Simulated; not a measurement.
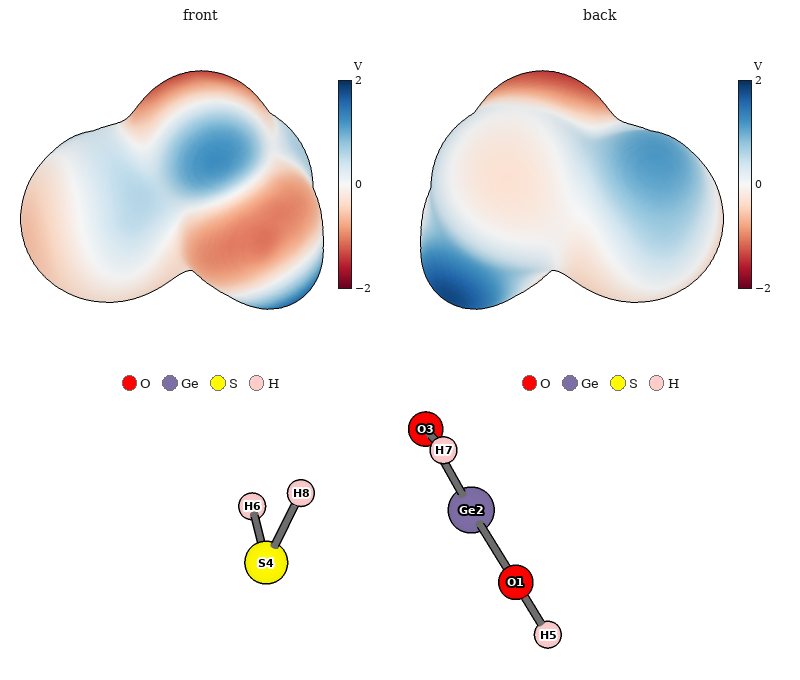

The picture shows: GeH₄O₂S. The electrostatic potential painted on the density surface at 0.001 e/bohr³, seen from the front and from behind; the colour scale runs from red (negative) to blue (positive). The bare structure is drawn below in the same view.

At this geometry the atoms fall into two loosely joined parts.

Theory: RKS PBE-D4/def2-SVP.

The calculation's input:

```
crystal:
  periodic: [false, false, false]
  atoms:
    - { symbol: O, position_ang: [-0.604, 1.1604, -0.9311] }
    - { symbol: Ge, position_ang: [0.1292, 0.3347, 0.4091] }
    - { symbol: O, position_ang: [1.7986, -0.0232, -0.0332] }
    - { symbol: S, position_ang: [-0.8789, -1.5489, 0.7997] }
    - { symbol: H, position_ang: [-1.5716, 1.373, -0.6421] }
    - { symbol: H, position_ang: [-1.27175, -1.4644, 2.1199] }
    - { symbol: H, position_ang: [1.7949, -0.5847, -0.8282] }
    - { symbol: H, position_ang: [-0.6761, -2.0083, -0.5097] }
basis:
  gaussian: { orbitals: def2-SVP }
hamiltonian:
  xc: pbe
  dispersion: d4
relax:
  f_tol: 0.02
  max_steps: 50
output:
  orbitals: {}
```

Launched as:

```sh
dft run input.yaml --threads 2 --pin off --max-ram 3072MiB --backend cpu --events-out ev --progress --plain --runs-dir out
```

The fields are those of the relaxed geometry.

**Where is the surface potential most negative and most positive?**

The most negative region (about −1.4 V) lies over O3, the most positive (about +1.7 V) over H5. O3 is a likely acceptor of a hydrogen bond.

The PBE-D4/def2-SVP relaxation behind this (8 atoms in its input) took 46 s (wall time) on 2 threads of Arm Neoverse V1. The host was shared, and the program was a development build.
